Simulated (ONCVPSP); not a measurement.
**Pseudopotential generation for Nb**

- system: niobium (Nb, Z = 41), core [Kr], reference valence 4d4 5s1, valence charge 5.
- method: ONCV potential, PBE, scalar-relativistic, made with ONCVPSP 4.0.1

**Input**
```
# ATOM AND REFERENCE CONFIGURATION
# atsym  z   nc   nv     iexc    psfile
  Nb 41.00    8    2        4      upf
#
#   n    l    f
    1    0    2.00
    2    0    2.00
    2    1    6.00
    3    0    2.00
    3    1    6.00
    3    2   10.00
    4    0    2.00
    4    1    6.00
    4    2    4.00
    5    0    1.00
#
# PSEUDOPOTENTIAL AND OPTIMIZATION
# lmax
    2
#
#   l,   rc,      ep,       ncon, nbas, qcut
    0    2.80    0.00    4    9    2.70
    1    2.25    0.02    3    6    4.10
    2    2.50    0.00    3    8    6.20
#
# LOCAL POTENTIAL
# lloc, lpopt,  rc(5),   dvloc0
    4    5    1.70    0.00
#
# VANDERBILT-KLEINMAN-BYLANDER PROJECTORs
# l, nproj, debl
    0    2    4.00
    1    2    0.40
    2    1    0.90
#
# MODEL CORE CHARGE
# icmod, fcfact, rcfact
    1    0.40    0.00
#
# LOG DERIVATIVE ANALYSIS
# epsh1, epsh2, depsh
   -2.00    5.00    0.02
#
# OUTPUT GRID
# rlmax, drl
    6.00    0.01
#
# TEST CONFIGURATIONS
# ncnf
    4
# nvcnf
#   n    l    f
    2
    4    2    4.00
    5    0    0.00
#
    2
    4    2    3.00
    5    0    0.00
#
    2
    4    2    2.00
    5    0    0.00
#
    2
    4    2    4.50
    5    0    0.50
#
```

Hardware: 1 CPU thread, shared host.

Launched with:
```bash
oncvpsp.x < Nb.dat > Nb.out
```

**Log (extracts)**
```
ONCVPSP  (Optimized Norm-Conservinng Vanderbilt PSeudopotential)
scalar-relativistic version 4.0.1

#   n    l    f        energy (Ha)
    1    0    2.00    -6.9120290E+02
    2    0    2.00    -9.6681772E+01
    2    1    6.00    -8.6326918E+01
    3    0    2.00    -1.6131227E+01
    3    1    6.00    -1.2746200E+01
    3    2   10.00    -7.2135589E+00
    4    0    2.00    -2.1459372E+00
    4    1    6.00    -1.2686276E+00
    4    2    4.00    -1.1173118E-01
    5    0    1.00    -1.4633998E-01

Reference configufation results
  iterations    23
  all-electron total energy (Ha)   -3.81961209D+03

Begin loop to  construct optimized pseudo wave functions
and semi-local pseudopoentials for all angular momenta

   Wellstate for l =  0  n =  8
     eigenvalue =   3.8537
     asymptotic potential =   4.3537
     half-point radius =  4.4530

Calculating optimized projector #   1

 for l=   0

    Fraction of norm inside rc  0.265650
    Optimizing pswf for qcut=   2.70 a_B^-1,  ecut=   3.64 Ha
    Residual kinetic energy error=  3.06D-05 Ha
 ERROR pspot:  first pseudo wave function has node,          program will stop
 ERROR pspot: try changing psp parameters for this l
```

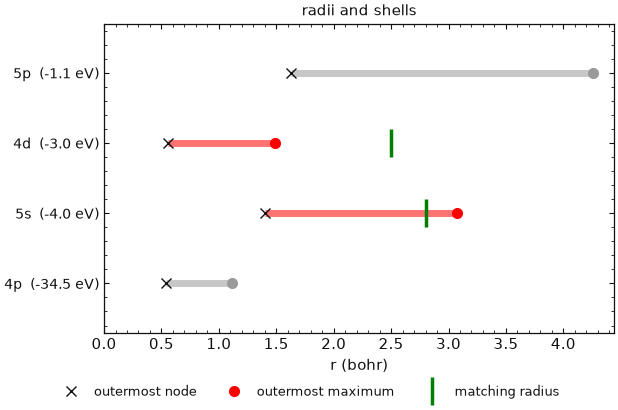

*Outer shells of the all-electron reference atom: each bar runs from the outermost node (or the nucleus) to the outermost maximum of u(r); the tick is the radius chosen for the pseudo-wave. Shells without a tick have no pseudo-wave of their own. Levels, nodes and maxima are from ld1.x, scalar-relativistic.*

- Radii against the shells: 5s: 2.80 bohr, between node and maximum; 4d: 2.50 bohr, outside the maximum.

**Outcome**

| quantity | value |
| --- | --- |
| outcome | ended with an error |

**What went wrong**

The generator stopped with the message “ERROR pspot: first pseudo wave function has node, program will stop”. In words: the optimised pseudo-wave of the first projector has a node, so the radial equation cannot be inverted for a potential. It was at work on the s channel when it stopped.

Cost: the ONCVPSP run behind this lasted 0.45 s of wall time on one thread (processor not recorded).
